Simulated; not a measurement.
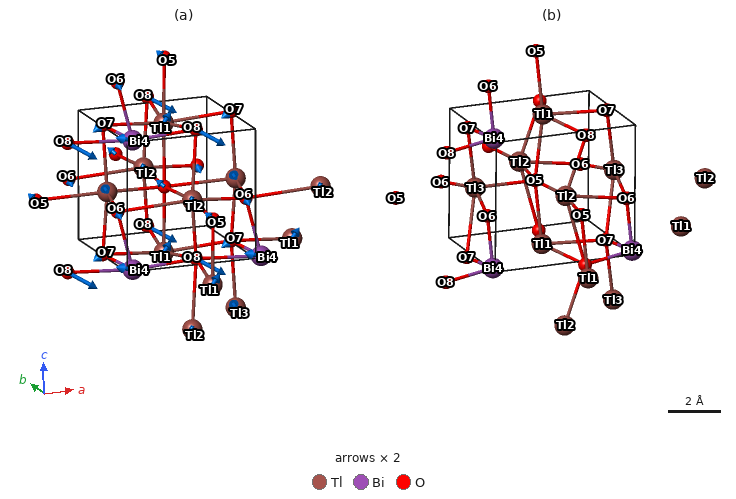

The structure of a crystal of Tl3BiO4 (a generated structure, set up in P1) (coarse preliminary run) before (left) and after (right) a relaxation, at one scale. The blue arrows give the displacements (the part carried along by the change of the cell is left out), 2 times their true length.

The picture is a ball-and-stick view of the cell of the calculation, seen slightly off an axis.

Method: DFT PBE, scalar-relativistic, plane waves, PAW.

Input file:
```yaml
crystal:
  lattice:
    - [5.2683853821, -0.0711336176, 0.021245056]
    - [-0.0711336176, 5.0363716863, 0.0070521461]
    - [0.021245056, 0.0070521461, 5.1640586943]
  atoms:
    - { symbol: Tl, position: [0.4738549473, 0.497787962, -0.0215152034] }
    - { symbol: Tl, position: [0.5066835853, -0.0008947702, 0.5030144526] }
    - { symbol: Tl, position: [0.0177031672, 0.4551674368, 0.5034524285] }
    - { symbol: Bi, position: [0.0580532392, 0.0409339975, 0.0025692077] }
    - { symbol: O, position: [0.4736701605, 0.4839516108, 0.4883273558] }
    - { symbol: O, position: [-0.0604991203, 0.0387801584, 0.4627677331] }
    - { symbol: O, position: [0.9826225842, 0.4546219254, 0.023859527] }
    - { symbol: O, position: [0.5479114366, 0.0296516794, 0.0375244987] }
basis:
  ecutwfc: 420
kpoints:
  mp_grid: { grid: [4, 4, 4] }
hamiltonian:
  xc: pbe
scf:
  occupations: { method: gaussian, width: 0.2 }
  lower_state_search: "off"
output:
  forces: true
  stress: true
  eigenvalues: true
relax:
  adjacent_minimum: "off"
  f_tol: 0.025
  max_steps: 60
  cell: { stress_tol: 0.25 }
```

Run as
```bash
dft run input.yaml --threads 1 --pin off --max-ram 2048MiB --backend cpu --events-out ev --progress --plain --runs-dir out
```

Q: Describe what moved and what it gained.

A: The run was cut off at its time limit before the relaxation converged, so the last structure is only a point on the way. The atom that moves furthest relative to the cell is O8 (0.66 Å along [3 −2 −2]). Largest moves by element: O 0.66 Å, Bi 0.41 Å, Tl 0.31 Å. Cell: a 5.269 → 5.774 Å (+9.6 %), b 5.037 → 5.136 Å (+2.0 %), c 5.164 → 5.160 Å (−0.1 %), α 89.8° → 89.1°, β 89.5° → 88.3°, γ 91.6° → 88.5°. Volume +11.6 %. Some distances before and after: Bi4–O8 2.591 → 3.738 Å, Tl1–O7 2.600 → 3.286 Å, Bi4–O8 (another image) 2.692 → 2.083 Å, Tl3–O6 2.137 → 2.703 Å. Near contacts open: Bi4–O8 (2.59 → 3.74 Å). Among the angles between lasting bonds that change: Tl1–O5–Tl1 176.9° → 166.2°, O5–Tl1–O5 176.9° → 166.2°, O6–Bi4–O7 84.2° → 94.4°. The space group stays P1 (No. 1). The energy falls by 221 meV per atom in 11 accepted moves (13 points after the start). The largest force component goes from 2.6 to 0.15 eV/Å. Pressure: 5.89 GPa at the start and −0.33 GPa at the end. The line search rejected the trial step at point 3 of the run, counted from 0. The SCF was repeated once at an unchanged geometry on a basis and grid sized afresh for the cell, which shifted the energy by 5.7 meV per atom at most.

Cost: the PBE cell relaxation behind this (8 atoms in its input) was stopped at its time limit after 5.2 min of wall time on one thread of Intel Xeon Platinum 8259CL (Skylake/Cascade Lake), with a peak memory of 0.56 GiB. The host was shared, and the program was a development build.
